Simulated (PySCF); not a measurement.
## NMR shielding calculation, with input and output: C2H7F2NSi

C2H7F2NSi, computed with GIAO PBE0/Sadlej pVTZ NMR shielding, non-relativistic, gas phase (PySCF 2.14.0).

The run did not end well. The geometry comes from this level: GFN2-xTB.

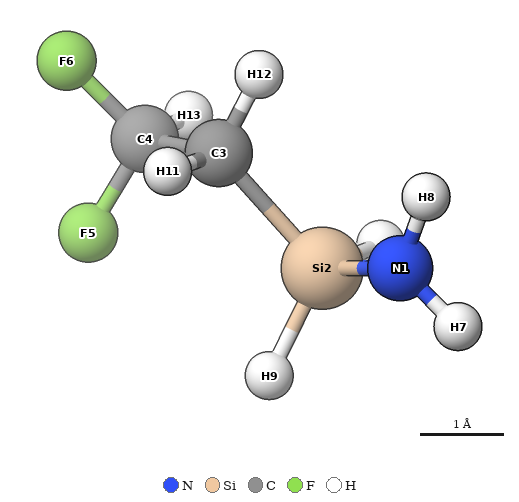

*The structure as given in the input (ball-and-stick view, seen at a tilt; atoms are numbered from 1 in the order of the input).*

Bond lengths as drawn: C–C 1.50 Å, C–F 1.36 Å, C–H 1.09 to 1.10 Å, C–Si 1.91 Å, H–N 1.01 Å, H–Si 1.46 to 1.47 Å and N–Si 1.72 Å.

### Input file
```
{"job": {"kind": "nmr", "xc": "PBE0", "basis": "Sadlej pVTZ", "pop": true, "scf": {"max_cycle": 5}}, "charge": 0, "multiplicity": 1}
N      2.291323    -0.381073    -0.079131
Si     0.693141    -0.726009    -0.608990
C     -0.374462     0.572528     0.288150
C     -1.820142     0.443245    -0.094309
F     -2.306639    -0.789465     0.207552
F     -2.604431     1.319668     0.594898
H      3.041942    -0.985599    -0.367240
H      2.616860     0.570656    -0.027174
H      0.391820    -2.080971    -0.162739
H      0.436206    -0.591574    -2.054931
H     -0.296519     0.444751     1.367396
H     -0.061041     1.588839     0.054050
H     -2.012447     0.615492    -1.163995
```

The first line tells a small driver script what to run in PySCF; the rest is the geometry in Å.

Run as:
```bash
OMP_NUM_THREADS=1 python <driver script> task.json out
```

### What the program printed
```
final grid: 106152 points
cycle   1  E = -623.9030129244  dE =  5.973e-01  |g| = 7.660e-01  |ddm| = 1.312e+01
cycle   2  E = -623.7949936979  dE =  1.080e-01  |g| = 1.099e+00  |ddm| = 2.949e+00
cycle   3  E = -624.0134757057  dE = -2.185e-01  |g| = 7.099e-02  |ddm| = 1.689e+00
cycle   4  E = -624.0143562465  dE = -8.805e-04  |g| = 3.441e-02  |ddm| = 2.866e-01
cycle   5  E = -624.0146408577  dE = -2.846e-04  |g| = 4.813e-03  |ddm| = 1.187e-01
SCF not converged, last energy = -624.0146408577
```

### Outcome

- outcome: not converged
- total energy: −624.014641 hartree
- HOMO: −7.61 eV
- LUMO: −0.36 eV
- dipole moment: 3.31 D
- hardware: 1 CPU thread, shared host
- wall time: 8.1 s
- peak memory: 0.71 GiB

### What went wrong

Some settings of this run were drawn to be unusual or wrong. The run did not converge. At least one of its steps failed, so the values that rest on that step are not results.

Hardware: one thread of Arm Neoverse V1. The machine was shared with other jobs.
